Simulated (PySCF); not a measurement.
# C5H11N: the cost of one run

The runs use PySCF 2.14.0, with density-fitted response routines of our own; the level of theory stands in each step. All values are computed, except where a source is named. Atoms are numbered from 0 throughout.

## Step 1: The molecule as given

17 atoms, charge 0, multiplicity 1; geometry from: MMFF94s. The atoms were then displaced at random by about 0.03 Å, so the start is not that level's minimum.

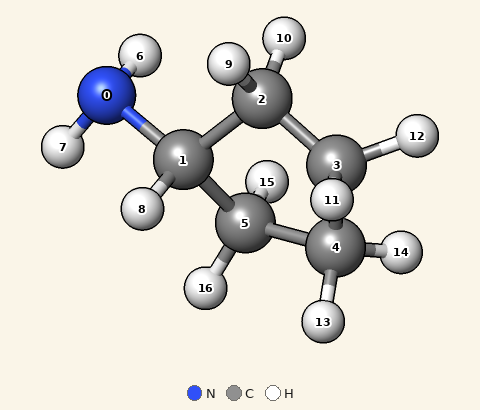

As it starts; nitrogen blue, carbon grey, hydrogen white, atoms numbered.

## Step 2: Relaxing the molecule at PBE0-D3(BJ)/def2-SVP

What the job is given:

```
{"job": {"xc": "PBE0", "basis": "def2-SVP", "d3": "d3bj", "grid": 1, "shake": 0.03, "kind": "geom"}, "charge": 0, "multiplicity": 1}
N      2.227460     0.011380     0.646850
C      0.700260     0.180110     0.605810
C     -0.033650    -1.163940     0.433140
C     -1.292250    -0.783240     0.021640
C     -1.297740     0.559400    -0.676530
C      0.173960     0.982690    -0.596170
H      2.524020    -0.376830    -0.213670
H      2.622530     1.037680     0.609120
H      0.375600     0.690200     1.597760
H      0.032560    -1.751890     1.412560
H      0.474720    -1.766080    -0.301430
H     -2.031080    -0.719630     0.927480
H     -1.899320    -1.514770    -0.666730
H     -1.947790     1.317780    -0.077650
H     -1.668720     0.520300    -1.675380
H      0.681210     0.693580    -1.492450
H      0.329690     2.082660    -0.494100
```

The run is started by

```bash
OMP_NUM_THREADS=1 python probes_run.py task.json out
```

One launch serves the whole session: the jobs run in the order shown.

**Question.** How long does this first job take on 1 thread of Intel Xeon Platinum 8488C, shared host, and how much memory does it need?

About 60 s, with a peak of 0.57 GiB.
